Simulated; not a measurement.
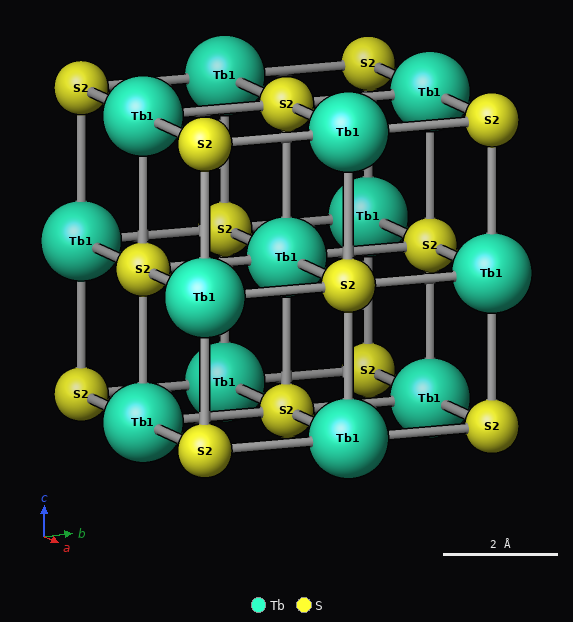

Fig. 1: The input geometry (ball-and-stick view of the cell 4 times as large as that of the calculation, set on its symmetry axes, seen slightly off an axis; atoms are numbered from 1 in the order of the input). Near neighbours in the crystal (not all of them lie inside the picture): Tb has 6 S at 2.76 Å; S has 6 Tb at 2.76 Å.

## Density-of-states calculation, with input and output: TbS

- system: TbS (Fm-3m, 2 atoms in the cell)
- method: DFT PBE, scalar-relativistic, plane waves, PAW, no spin polarisation

It belongs to a series of runs on one base structure; here: no spin, no U: the state that is screened. Figures and captions count atoms from 1; the log counts them from 0 in places.

The input:
```yaml
crystal:
  lattice:
    - [0.0, 2.7579998461, 2.7579998461]
    - [2.7579998461, 0.0, 2.7579998461]
    - [2.7579998461, 2.7579998461, 0.0]
  atoms:
    - { symbol: Tb, position: [0.5, 0.5, 0.5] }
    - { symbol: S, position: [0.0, 0.0, 0.0] }
basis:
  ecutwfc: 420
  ecutrho_ratio: 4
kpoints:
  mp_grid: { grid: [4, 4, 4] }
hamiltonian:
  xc: pbe
scf:
  occupations: { method: gaussian, width: 0.05 }
  n_extra_bands: 19
output:
  forces: true
  stress: true
  eigenvalues: true
  populations: true
  hubbard: { sites: [{ species: Tb, l: f }] }
  dos: { projected: true, de: 0.02 }
  write_density: true
  write_potential: true
  elf: true
  volumetric_format: npy
```

Hardware: 4 threads of Arm Neoverse V1, 24 GiB of memory available, shared host.

Command:
```bash
dft run input.yaml --threads 4 --pin off --max-ram 6144MiB --backend cpu --events-out ev --progress --plain --runs-dir out
```

The program's output:
```
Tb: projections on atomic orbitals take those of the free atom [Kr 4d10] 4f9 5s2 5p6 5d0 6s2, of charge +0.00 (hamiltonian.pseudopotentials.projection_atoms); the dataset's partial waves leave at most 4.5e-4 of an orbital's norm unspanned inside its sphere
scf.n_extra_bands = 19 over 13 filled bands (N_el = 25.0): the run solves 32 bands
Engine: dft, aarch64-unknown-linux-gnu
Pseudopotentials: kind: paw
Pseudopotential: Tb, paw, valence charge 19, recommended cutoff 420 eV (normal), Tb.paw
Pseudopotential: S, paw, valence charge 6, recommended cutoff 420 eV (normal), S.paw
Functional definition: PBE
  parameter kappa = 0.804
  parameter beta = 0.06672455060314922
  exchange = pbe_x(kappa = kappa, mu = beta*pi^2/3)
  correlation = pbe_c(beta = beta)
Crystal: 2 atoms, lattice volume = 41.958 Å³
Basis set: ecut = 420 eV, 869 PW (Γ), exchange–correlation on 54×54×54 points (8 copies of the dense FFT grid, shifted against one another)
Bands: 32, of which v1, the nominal top of the filled ones, is band 13 counted from 1 (12 counted from 0)
Symmetry: 48 space group operations
Space group: Fm-3m (ITA 225), of the structure as read, at distance tolerance 3.5e-5 Å
k-points: 8 of 64
Non-local potential: Tb, projectors of the file, l = 0: 3, l = 1: 2, l = 2: 2, l = 3: 3
Non-local potential: S, projectors of the file, l = 0: 2, l = 1: 2, l = 2: 2
PAW form: soft (Blöchl's): semilocal exchange-correlation on the pseudo side does not see the compensation charge
PAW one-centre angular grid: Tb, 590 points (default); XC on 64 Gauss nodes
PAW one-centre angular grid: S, 110 points (default); XC on 64 Gauss nodes
Initial density: superposition of atomic densities (neutral atoms: chi_scale 0, normalization atom), corrected by the library's trained network
Initial wavefunctions: pseudopotential atomic-orbital guess
Functional: x = pbe(κ = 0.804, μ = 0.2195149727645171), c = pbe(β = 0.06672455060314922)
SCF iter   1: F=—  HF=-10844.718078 eV  |F-HF|=—  |Δ(HF+E_count)|=         —  Δρ=8.75e-3  dr2=5.37e-3  ethr=1.77e-3  ⟨swp⟩=6.6  Hψ=1266  notcnv=0  defer=48
preconditioner: auto → Kerker (q_TF=auto, 2.503 Å⁻¹)  [metal: Δε(μ)=0.027 eV  Ē_g=17.940 eV  σ=0.050 eV  W_gap=0.30  n_scr=14 (ndim 8)  ℏωp=27.5 eV  f_vac=0.000  D(μ)=48.85/eV (n_scr^D=2108)]
SCF iter   2: F=—  HF=-10844.737805 eV  |F-HF|=—  |Δ(HF+E_count)|=   1.97e-2  Δρ=1.64e-2  dr2=2.11e-2  ethr=2.15e-5  ⟨swp⟩=2.2  Hψ=413  notcnv=0  defer=87
SCF iter   3: F=—  HF=-10844.724851 eV  |F-HF|=—  |Δ(HF+E_count)|=   1.30e-2  Δρ=8.39e-3  dr2=5.28e-3  ethr=2.15e-5  ⟨swp⟩=1.2  Hψ=168  notcnv=0  defer=87
SCF iter   4: F=—  HF=-10844.729233 eV  |F-HF|=—  |Δ(HF+E_count)|=   4.38e-3  Δρ=5.04e-3  dr2=1.44e-3  ethr=2.11e-5  ⟨swp⟩=1.4  Hψ=174  notcnv=0  defer=87
SCF iter   5: F=—  HF=-10844.744095 eV  |F-HF|=—  |Δ(HF+E_count)|=   1.49e-2  Δρ=3.83e-3  dr2=8.19e-4  ethr=5.75e-6  ⟨swp⟩=1.2  Hψ=168  notcnv=0  defer=87
SCF iter   6: F=—  HF=-10844.755125 eV  |F-HF|=—  |Δ(HF+E_count)|=   1.10e-2  Δρ=3.93e-3  dr2=1.46e-3  ethr=3.28e-6  ⟨swp⟩=2.0  Hψ=239  notcnv=0  defer=87
SCF iter   7: F=—  HF=-10844.753329 eV  |F-HF|=—  |Δ(HF+E_count)|=   1.80e-3  Δρ=1.21e-3  dr2=3.73e-4  ethr=3.28e-6  ⟨swp⟩=2.4  Hψ=219  notcnv=0  defer=87
SCF iter   8: F=—  HF=-10844.752925 eV  |F-HF|=—  |Δ(HF+E_count)|=   4.03e-4  Δρ=1.71e-3  dr2=2.85e-4  ethr=1.49e-6  ⟨swp⟩=2.8  Hψ=241  notcnv=0  defer=87  recentre
SCF iter   9: F=—  HF=-10844.753293 eV  |F-HF|=—  |Δ(HF+E_count)|=   3.67e-4  Δρ=3.59e-4  dr2=5.93e-5  ethr=1.14e-6  ⟨swp⟩=1.0  Hψ=166  notcnv=0  defer=87
SCF iter  10: F=—  HF=-10844.753272 eV  |F-HF|=—  |Δ(HF+E_count)|=   2.13e-5  Δρ=6.73e-5  dr2=1.46e-6  ethr=2.37e-7  ⟨swp⟩=1.0  Hψ=203  notcnv=0  defer=87
SCF iter  11: F=—  HF=-10844.753272 eV  |F-HF|=—  |Δ(HF+E_count)|=   9.35e-7  Δρ=3.77e-5  dr2=2.02e-7  ethr=5.84e-9  ⟨swp⟩=2.2  Hψ=218  notcnv=0  defer=87
SCF iter  12: F=—  HF=-10844.753272 eV  |F-HF|=—  |Δ(HF+E_count)|=   2.88e-8  Δρ=8.62e-6  dr2=7.09e-9  ethr=4.00e-10  ⟨swp⟩=13.5  Hψ=1838  notcnv=0
SCF iter  13: F=-10844.753273 eV  HF=-10844.753273 eV  |F-HF|=2.69e-10  |Δ(HF+E_count)|=   4.86e-8  Δρ=1.36e-6  dr2=3.72e-10  ethr=2.83e-11  ⟨swp⟩=7.1  Hψ=960  notcnv=0
SCF 1 converged in 13 iterations: F = -10844.753273 eV  dr2 = 3.72e-10
  greatest PAW one-centre occupation: 0.992 electrons in one spin orbital (limit 2), on the Tb atom at site 0 (counted from 0), in its partial waves of l = 0
```

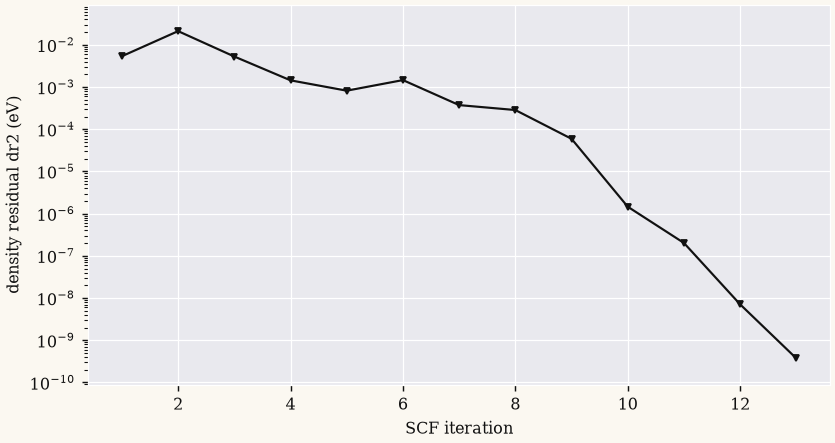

Fig. 2: Convergence of the self-consistent field: density residual dr2 against the SCF iteration. The residual comes down, with one marked jump up, by a factor of about 4, at step 2.

```
SCF converged after 13 iterations
Free energy (F): -10844.753273 eV
Harris-Foulkes:  -10844.753273 eV  (|F-HF|=2.69e-10)
Internal energy: -10844.711920 eV  (E = F + TS)
E sigma→0 (E₀):  -10844.732596 eV
Entropy (-TS):   -0.041353 eV (-20.676 meV/atom)
Fermi energy:    13.070991 eV
--- Per-component energies (eV) ---
  E_band       = 63.972277
  E_kinetic    = 462.184877
  E_local      = -2899.328120  (includes V_loc(G=0)·N_el)
  E_nonlocal   = 711.635688
  E_hartree    = 1190.881820
  E_xc         = -286.514830
  E_vxc        = -292.953610  (∫ρ·V_xc dr)
  E_paw        = -7323.442745  (= ΣΔE_a)
  E_vpaw       = -299.330822  (= ΣTr[D̂ρ^β])
  E_aug_tail   = -0.000003  (compensation charges beyond the density's cutoff)
  E_ewald      = -2700.128607
  E_smearing   = -0.041353  (= −TS)
  E_closure    = -0.000000  (closes the sum)
  Σ components = -10844.753273   (vs F -10844.753273, Δ=0.00e0)
--- Forces (eV/Å), atoms counted from 1 ---
  atom   1  Tb     0.00000000    -0.00000000    -0.00000000
  atom   2  S     -0.00000000    -0.00000000    -0.00000000
  max |Σ_I F_I| component: 5.93e-29 eV/Å
--- Stress (GPa, compression-positive) ---
        2.654202      -0.000000       0.000000
        0.000000       2.654202      -0.000000
        0.000000       0.000000       2.654202
  P = ⅓ Tr σ = 2.6542 GPa (26.542 kbar)
--- Band table (eV; the first three rows and the last of 8) ---
  k-point 0: bands = ["-30.3547", "-7.4253", "-7.4253", "-7.4253", "-0.9702", "10.3840", "10.3840", "10.3840", "13.0037", "13.0308", "13.0308", "13.0308", "13.5993", "13.5993", "13.5993", "14.4871", "14.4871", "14.4871", "15.4964", "15.4964", "15.5291", "21.5828", "27.8586", "27.8586", "27.8586", "31.4927", "31.4927", "31.4927", "32.3874", "32.3874", "37.9069", "38.6012"]
  k-point 1: bands = ["-30.3409", "-7.7670", "-7.4462", "-7.4462", "-0.2527", "8.5377", "9.5505", "9.5505", "12.9226", "12.9226", "12.9318", "13.0337", "13.1782", "13.1782", "13.1966", "15.1971", "15.7982", "15.7982", "17.9729", "18.0052", "18.0052", "23.4932", "24.9042", "24.9042", "25.1830", "28.4394", "28.4394", "31.7781", "33.9669", "33.9669", "34.2670", "36.2811"]
  k-point 2: bands = ["-30.3271", "-8.0665", "-7.4669", "-7.4669", "0.5133", "7.1243", "8.9322", "8.9322", "12.8671", "12.8671", "12.9296", "13.0365", "13.0766", "13.0766", "13.1830", "16.9371", "17.5790", "18.0003", "18.0003", "20.7674", "20.7674", "21.9049", "21.9049", "23.9485", "24.9353", "24.9353", "28.0732", "30.0858", "32.3100", "35.0726", "35.0726", "36.3274"]
  k-point 7: bands = ["-30.3183", "-7.7322", "-7.7322", "-7.6561", "-0.0436", "8.6819", "9.2430", "9.2430", "12.8628", "12.8628", "13.0225", "13.0225", "13.0561", "13.0956", "13.1887", "15.6787", "15.6787", "17.6288", "18.6505", "19.3873", "22.7695", "23.0455", "23.6418", "23.6418", "24.9811", "26.7158", "26.7158", "31.1179", "32.2887", "33.9273", "33.9273", "35.4268"]
--- Löwdin populations: 2 sites ---
  site symbol       q [e]
     0     Tb     19.0882
     1      S      5.8692
  spilling = 0.001705 (of n_electrons = 25.000000)
--- Occupation matrices: 1 shell (Löwdin-built; ε = 2.00e-2, provisional) ---
  Tb0 f_4F: site group Oh (m-3m)
  Tb0 f_4F -      Tr n = 4.4065  λ = 0.242 0.483 0.483 0.483 0.906 0.906 0.906  [xyz 1.00 (A2u 1.00) A2u(1.00) | 3× z3 0.33 (T1u 1.00) T1u(1.00) | 3× z(x2-y2) 0.33 (T2u 1.00) T2u(1.00)]
  Tr n, λ and their labels are of the run-group-symmetrised matrices; stabiliser: 96 of 96 elements of G0×{1,Θ} (closed), max defect 3.8e-15 at τ = 4.2e-3
```

File populations.tsv:
```
# site	symbol	l	j	q
# orbitals = lowdin
# n_electrons = 25.000000
# spilling = 0.001705
# projection_atom_Tb: [Kr 4d10] 4f9 5s2 5p6 5d0 6s2
0	Tb	0_5S	-	1.913402
0	Tb	0_6S	-	0.377220
0	Tb	1_5P	-	5.978673
0	Tb	2_5D	-	2.005958
0	Tb	3_4F	-	8.812929
1	S	0_3S	-	1.471705
1	S	1_3P	-	4.397481
```

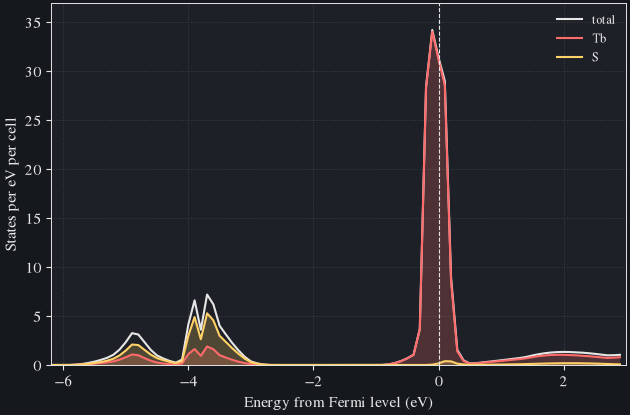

Fig. 3: Density of states (projected on Löwdin-orthogonalised atomic shells), with energies from the Fermi level. There are states at the Fermi level: a metal at this level of theory.

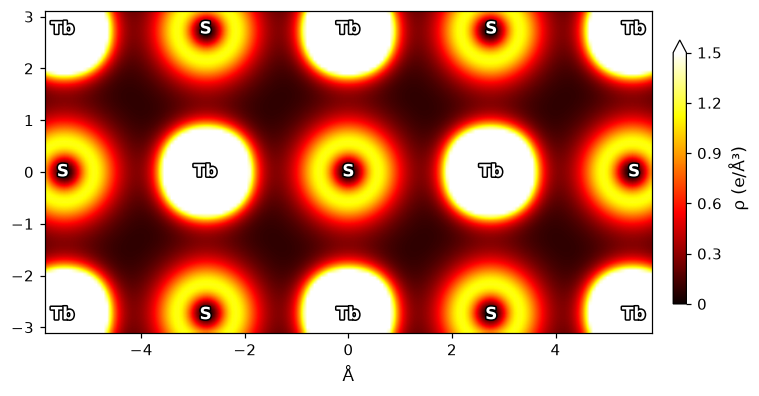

Fig. 4: Valence electron density on the (010) plane of the conventional cell. Atoms in the plane: Tb and S. Tb–S (2.76 Å): the density is about 0.28 e/Å³ at the midpoint. Away from the nuclei the density in this plane falls to 0.08 e/Å³ at its lowest. In a PAW calculation such maps are meaningful between the atoms, not at the nuclei.

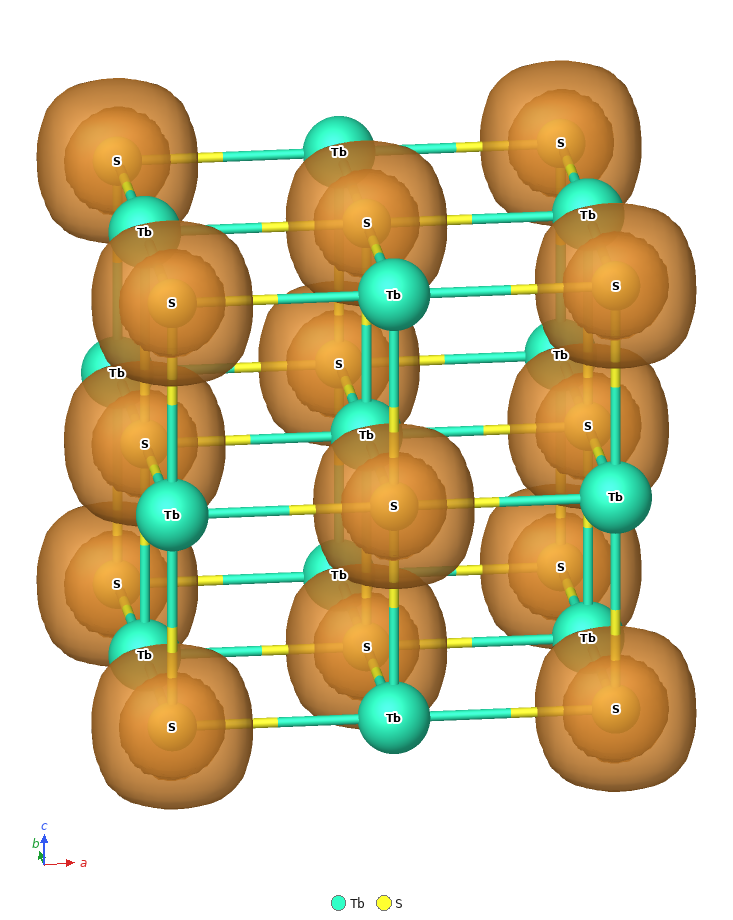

Fig. 5: Isosurface of the ELF at 0.8 (orange), seen at an oblique angle. Only the valence region is drawn (cores and ρ < 0.01 e/Å³ removed). Sticks mark near contacts. The outline is the cell set on symmetry axes. Profiles from the grid: Tb–S (2.76 Å): the ELF peaks at about 0.85 in the valence shell of S, 0.8 Å from its nucleus, and drops to about 0.15 between the two atoms (no shared pair; the contact is polar).

Key numbers:

- outcome: converged
- space group (tolerance 0.01 Å): Fm-3m (225)
- electrons treated: 25
- free energy: −10844.7533 eV
- Fermi energy: 13.071 eV
- gap on the k-point mesh: none (metallic)
- pressure: 2.65 GPa
- largest force (length of the vector): under 0.001 eV/Å
- wall time: 0.66 s (CPU time 1.6 s)
- peak memory: 0.31 GiB

Notes:

The f shell of Tb is treated without spin polarisation, U or a localised state, so a metallic result may be an artefact of the set-up. The k-point mesh is coarse for a cell of this size, so the results may not be converged.
